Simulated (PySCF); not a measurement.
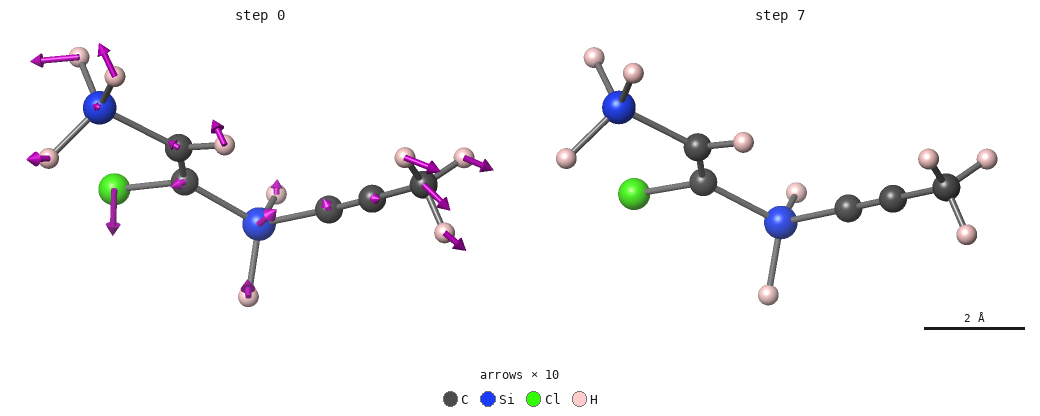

The structure of C5H9ClSi2 before (left) and after (right) a relaxation, at one scale. The purple arrows give the displacements, 10 times their true length.

A ball-and-stick model, seen from a free direction.

The start comes from GFN2-xTB. Its atoms were then displaced at random by about 0.01 Å.

Computed with PySCF, PBE0-D3(BJ)/def2-SVP geometry optimisation, gas phase. 

### Describe what moved and what it gained.

The largest moves after the best rigid fit, 0.10 Å, are those of Cl and H atoms. Largest moves by element: Cl 0.10 Å, H 0.10 Å, C 0.08 Å, Si 0.06 Å. Near-neighbour distances that change, for instance: Cl–Si 3.215 → 3.300 Å, C–Si 1.880 → 1.823 Å, H–Si 1.462 → 1.494 Å, C–H 1.072 → 1.101 Å. Bond angles that change, for instance: Cl–C–C 117.5° → 120.4°, C–Si–H 107.9° → 110.8°, H–Si–H 111.8° → 109.0°. Over 7 geometry steps the energy falls by 3.83 kcal/mol.

The PBE0-D3(BJ)/def2-SVP geometry optimisation behind this (17 atoms in its input) took 1.9 min on one thread of Arm Neoverse V2, with a peak memory of 0.69 GiB. The host was shared with other jobs.
